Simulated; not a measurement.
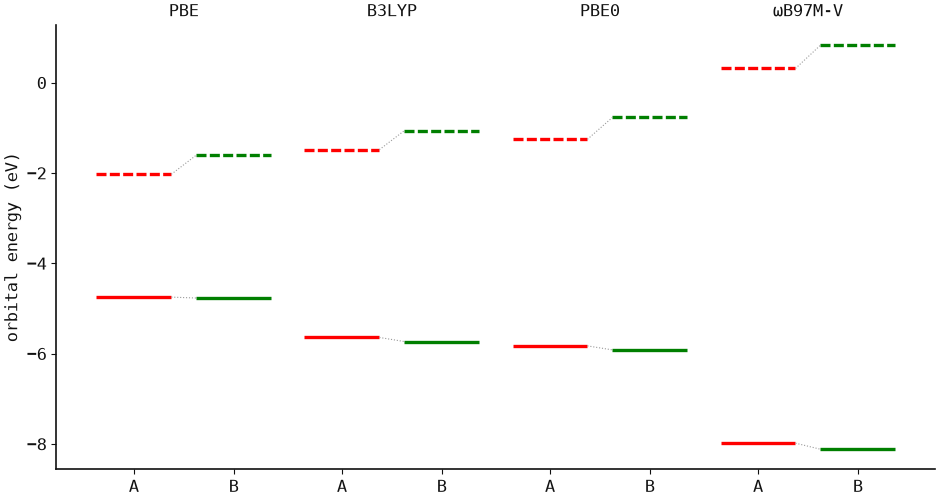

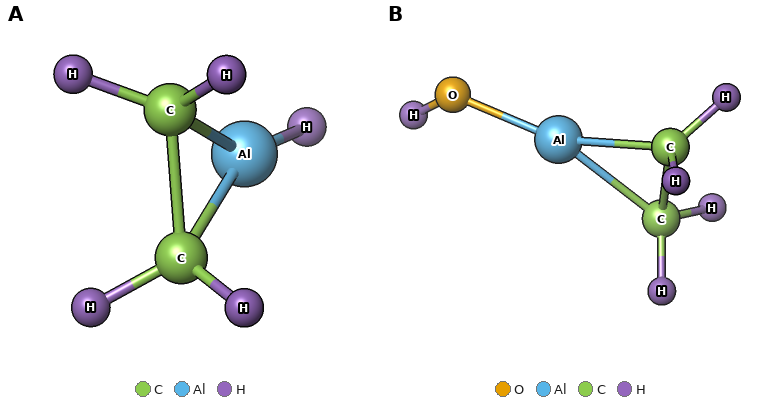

One change: A, C₂H₅Al (SMILES [CH2]1[CH2][AlH]1), becomes B, C₂H₅AlO (SMILES [OH][Al]1[CH2][CH2]1). H on Al is replaced by OH. HOMO (solid) and LUMO (dashed) computed in def2-TZVPP at PBE0-D4/def2-TZVP geometries, both minima by their frequencies, gas phase. Empty levels above zero depend strongly on the basis.

Question: What does the change do to HOMO and LUMO?

Answer: PBE: the HOMO falls by 0.02 eV, the LUMO rises by 0.42 eV, and the separation goes from 2.72 to 3.16 eV. B3LYP: the HOMO falls by 0.09 eV, the LUMO rises by 0.42 eV, and the separation goes from 4.16 to 4.67 eV. PBE0: the HOMO falls by 0.09 eV, the LUMO rises by 0.48 eV, and the separation goes from 4.57 to 5.15 eV. ωB97M-V: the HOMO falls by 0.13 eV, the LUMO rises by 0.51 eV, and the separation goes from 8.30 to 8.95 eV.

Question: Do the functionals agree on the effect?

Answer: They agree on the direction for both levels; the HOMO shift lies between −0.13 and −0.02 eV and the LUMO shift between 0.42 and 0.51 eV, while the separations themselves differ by up to 5.8 eV between functionals.
